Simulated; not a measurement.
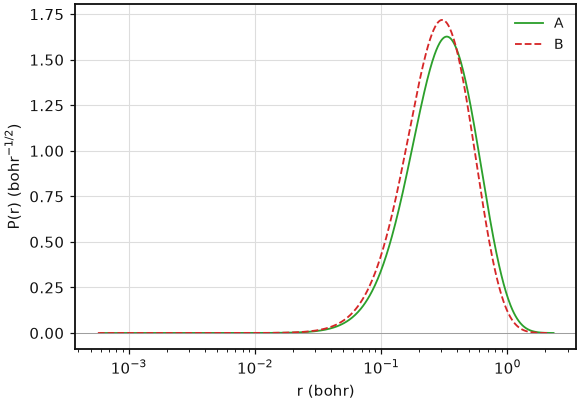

Two nuclei with the same 60 electrons, [Kr] 4d10 4f14, were computed: Po²⁴⁺; Ra²⁸⁺. Computed with the in-house radial solver: Dirac Kohn-Sham, PBE, spin-unpolarised, spherical densities, point nucleus.

The plot shows P(r) = r R(r) of the 4f7/2 orbital in both runs (large components where relativistic).

**Which curve belongs to which run?**

A is Po²⁴⁺ (⟨r⟩ = 0.409 bohr, eigenvalue −757.7 eV); B is Ra²⁸⁺ (⟨r⟩ = 0.371 bohr, eigenvalue −994.2 eV). The larger nuclear charge pulls the orbital in.

Cost: two timed runs behind this took 0.19 s of wall time each, on one thread (processor not recorded).
